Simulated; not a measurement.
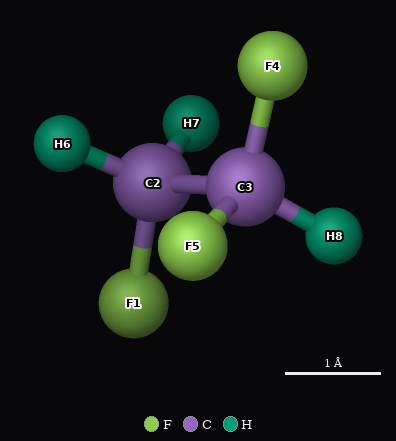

Fig. 1: The structure as given in the input (ball-and-stick view, seen at a tilt; atoms are numbered from 1 in the order of the input).

Run report: C$_{2}$H$_{3}$F$_{3}$, single-point calculation

- system: C$_{2}$H$_{3}$F$_{3}$, SMILES FCC(F)F
- method: RKS B3LYP-D4/def2-TZVPP

The geometry comes from this level: PBE0-D4/def2-TZVPP.

**Input**
```yaml
crystal:
  periodic: [false, false, false]
  atoms:
    - { symbol: F, position_ang: [-1.58976074, -1.0973431, -0.09209409] }
    - { symbol: C, position_ang: [-1.02340004, 0.14985137, -0.0182296] }
    - { symbol: C, position_ang: [0.47213651, 0.02696749, -0.17472811] }
    - { symbol: F, position_ang: [0.99641667, 1.27616571, -0.23664958] }
    - { symbol: F, position_ang: [1.00773493, -0.59610691, 0.89827441] }
    - { symbol: H, position_ang: [-1.25208605, 0.59548758, 0.95267145] }
    - { symbol: H, position_ang: [-1.42304322, 0.77345513, -0.82082071] }
    - { symbol: H, position_ang: [0.76458195, -0.52629729, -1.07165377] }
basis:
  gaussian: { orbitals: def2-TZVPP }
hamiltonian:
  xc: { name: B3LYP }
  dispersion: d4
```

Hardware: 4 threads of AMD EPYC (Zen 3), 189 GiB of memory available, shared host.

Launched with:
```bash
dft run input.yaml --threads 4 --pin off --max-ram 10240MiB --backend cpu --events-out ev --progress --plain --runs-dir out
```

**Output**
```
Engine: dft, x86_64-unknown-linux-gnu
Functional definition: B3LYP
  parameter a0 = 0.2
  parameter ax = 0.72
  parameter ac = 0.81
  exchange = (1 - a0 - ax)*slater_x + ax*b88_x + a0*exact_x
  correlation = (1 - ac)*vwn_rpa_c + ac*lyp_c
1005 factors; their error is unknown
mean field evaluation 1: about -10275.0600 eV, gradient 4.2e1 eV
mean field evaluation 2: about -10274.7330 eV, gradient 4.6e1 eV
mean field evaluation 4: about -10277.9106 eV, gradient 2.4e0 eV
mean field evaluation 8: about -10277.9153 eV, gradient 1.7e-1 eV
mean field evaluation 16: about -10277.9242 eV, gradient 5.5e-4 eV
mean field -10277.92420156 eV, -377.7067477800 hartree, gradient 5.2e-5 eV, S^2 0.000000; 0 other end points of the search recorded, 0 dependent functions left out
reference -10277.92439679 eV, -377.7067549548 hartree; 21, 21 occupied and 176, 176 virtual orbitals, 1005 factors
Total energy: -10278.08803616 eV, -377.7127685906 hartree
```

**Results in brief**

| quantity | value |
| --- | --- |
| outcome | converged |
| total energy | −10278.0880 eV |
| mean-field energy | −10277.9244 eV |
| SCF solution under orbital rotations | stable |
| wall time | 9 s (CPU time 14 s) |
| peak memory | 0.39 GiB |
